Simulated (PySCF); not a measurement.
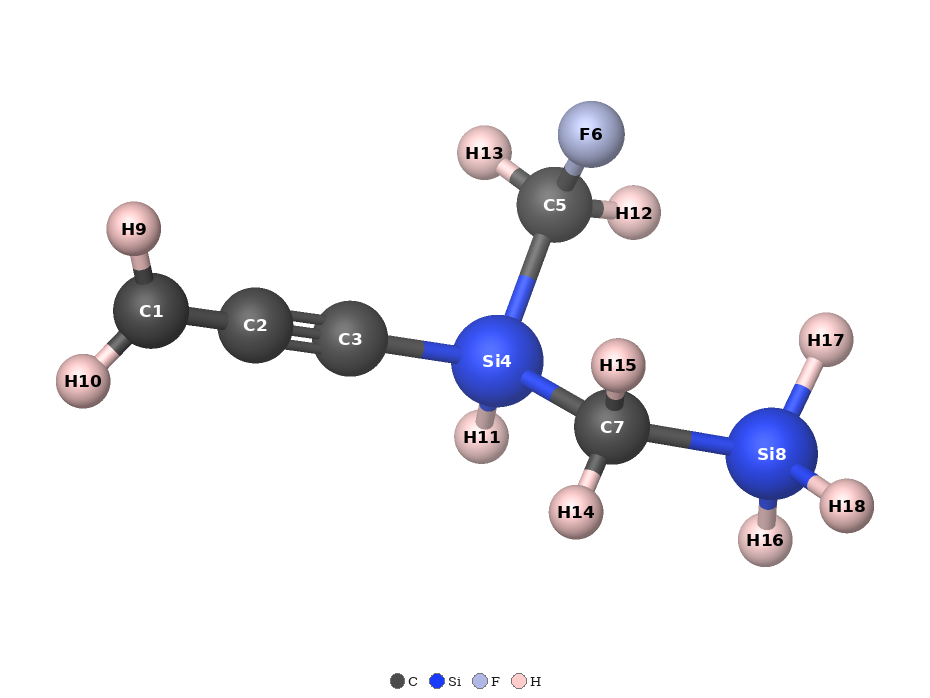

The species is neutral and a spin doublet. The geometry was computed by an optimisation with GFN2-xTB. No frequency run is at hand to confirm it as a minimum. Computed with UKS B3LYP, pcH-1 on C F H Si, non-relativistic (PySCF 2.14.0). Fermi-contact and spin-dipolar terms alone, no spin-orbit part.

Question. Which nucleus has the largest dipolar (anisotropic) hyperfine coupling?

Answer. 13C at C1: principal values −57.4, −56.4, 113.8 MHz.

List the isotropic and dipolar parts for the nuclei with the largest dipolar parts, one of each equivalent set.

| atom | isotope | a_iso (MHz) | dipolar part (MHz) |
| --- | --- | --- | --- |
| C1 | 13C | 60.0 | −57.4, −56.4, 113.8 |
| C3 | 13C | 45.6 | −45.6, −35.0, 80.6 |
| H9 | 1H | −50.6 | −26.5, −0.9, 27.5 |
| H10 | 1H | −50.6 | −26.5, −0.9, 27.5 |
| C2 | 13C | −60.2 | −22.0, −1.5, 23.5 |
| F6 | 19F | 0.5 | −3.2, −2.3, 5.5 |
| C7 | 13C | 19.1 | −2.3, −2.2, 4.6 |
| H11 | 1H | 7.8 | −2.0, −1.6, 3.6 |

The geometry is semi-empirical. Around Si such bond lengths and angles can be off by a tenth of an ångström or more and by several degrees, and values that hang on the shape move with them.

Time and hardware: the PySCF run behind this (18 atoms in its input) took 2.5 min on one thread of Arm Neoverse V2, with a peak memory of 1.1 GiB. The host was shared, so the time is rough.
